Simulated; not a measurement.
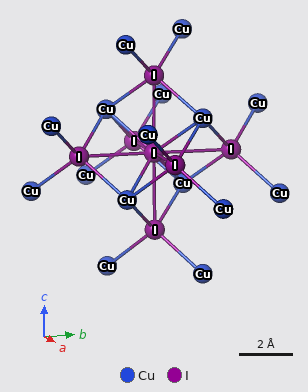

This is the input geometry for a relaxation of a defect cell of composition Cu₃₂I₃₃ (cell charge +1). The picture is a ball-and-stick view of the atoms within 5.0 Å of the atom that moves most (axes of the cell of the calculation (origin shifted)), seen slightly off an axis.

The atoms of the start lie slightly off their symmetric places, so part of the fall in energy undoes that.

These are results of DFT, PBEsol, PAW, plane waves, not measurements.

Settings: plane-wave cutoff 420 eV; k-point mesh 1 × 1 × 1; mesh shifted by (0.25, 0.25, 0.25); collinear spin; atoms relaxed in a fixed cell; force threshold 0.03 eV/Å; at most 80 steps.

```
CELL_PARAMETERS angstrom
11.88167 0.00000 0.00000
0.00000 11.88167 0.00000
0.00000 0.00000 11.88167
ATOMIC_POSITIONS crystal
Cu 0.00024 0.99995 0.99907
Cu 0.00170 0.99784 0.50060
Cu 0.00095 0.50067 0.00324
Cu 0.00013 0.50013 0.50111
Cu 0.50319 0.99889 0.00281
Cu 0.49966 0.00097 0.49756
Cu 0.49804 0.49949 0.00118
Cu 0.49823 0.49986 0.50161
Cu 0.24957 0.25245 0.99758
Cu 0.24838 0.24860 0.50121
Cu 0.25136 0.74983 0.99999
Cu 0.25023 0.74684 0.50059
Cu 0.75220 0.25139 0.99787
Cu 0.75265 0.25079 0.50017
Cu 0.74801 0.75035 0.00214
Cu 0.75049 0.74854 0.50282
Cu 0.25182 0.00159 0.24912
Cu 0.25253 0.00038 0.74708
Cu 0.25015 0.50087 0.25288
Cu 0.24902 0.49883 0.74975
Cu 0.75243 0.99909 0.25118
Cu 0.74702 0.00168 0.74977
Cu 0.75148 0.49939 0.24990
Cu 0.74804 0.50142 0.74847
Cu 0.99887 0.24969 0.24992
Cu 0.00232 0.24788 0.74935
Cu 0.00433 0.74673 0.25198
Cu 0.00068 0.75046 0.75017
Cu 0.49992 0.25054 0.24938
Cu 0.49924 0.24578 0.74910
Cu 0.50052 0.75179 0.25004
Cu 0.50045 0.74997 0.74942
I 0.12277 0.12885 0.12585
I 0.12460 0.12464 0.62735
I 0.12568 0.62385 0.12363
I 0.12541 0.62543 0.62477
I 0.62516 0.12473 0.12542
I 0.62738 0.12506 0.62058
I 0.62617 0.62450 0.12383
I 0.62634 0.62520 0.62493
I 0.37563 0.37446 0.12876
I 0.37737 0.37180 0.62579
I 0.37399 0.87193 0.12762
I 0.37602 0.87592 0.62526
I 0.87151 0.37471 0.12876
I 0.87336 0.37127 0.62494
I 0.87943 0.87430 0.12217
I 0.87565 0.87277 0.62302
I 0.37446 0.12598 0.37472
I 0.37824 0.12245 0.87442
I 0.37474 0.62592 0.37648
I 0.37328 0.62613 0.87381
I 0.87330 0.12530 0.37381
I 0.87461 0.12538 0.87681
I 0.87408 0.62381 0.37575
I 0.87851 0.62724 0.87465
I 0.12563 0.37338 0.37493
I 0.12543 0.37546 0.87515
I 0.12217 0.87611 0.37515
I 0.11943 0.87426 0.87526
I 0.62433 0.37480 0.37615
I 0.62696 0.37492 0.87480
I 0.62353 0.87459 0.37517
I 0.62812 0.87909 0.87378
I 0.37573 0.37148 0.37680
```

> What does the optimiser find from here?

The largest move is that of I65, 1.25 Å roughly along [−2 −2 −3]. Largest moves by element: I 1.25 Å, Cu 0.78 Å. The lattice vectors keep their values. Among the contacts that change: Cu29–I49 2.575 → 4.135 Å, Cu8–I65 2.578 → 3.806 Å, Cu19–I41 2.579 → 3.605 Å, I42–I65 2.958 → 3.948 Å. Bonds break, among them: Cu19–I41 (2.58 → 3.61 Å), Cu29–I49 (2.57 → 4.14 Å), Cu8–I65 (2.58 → 3.81 Å). Among the angles between lasting bonds that change: Cu29–I65–I57 125.2° → 172.0°, Cu10–I65–I41 125.6° → 171.0°, I41–I65–I49 90.2° → 131.9°. Over 18 geometry steps the energy falls by 3.884 eV per cell of the calculation. The largest force component goes from 3.2 to 0.015 eV/Å. The program noted that the starting moments weren't kept.

The end point in the same view:

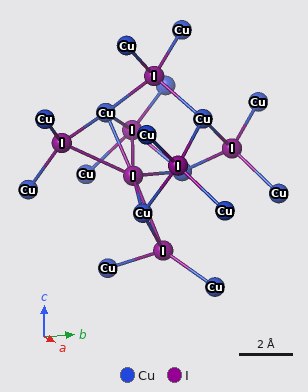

Limits of the set-up: the cell is charged, on a uniform background, and energies carry no finite-size correction.

Cost: the PBEsol relaxation behind this (65 atoms in its input) took 72 s of wall time on one NVIDIA GB300 GPU, with 8 threads of Arm Neoverse V2. Launch command: `dft run in.yaml --threads 8 --pin off --max-ram 118750MiB --runs-dir r --events-out ev --progress --plain --backend cuda --devices 0,`. The host was shared with other jobs. The program was a development build.
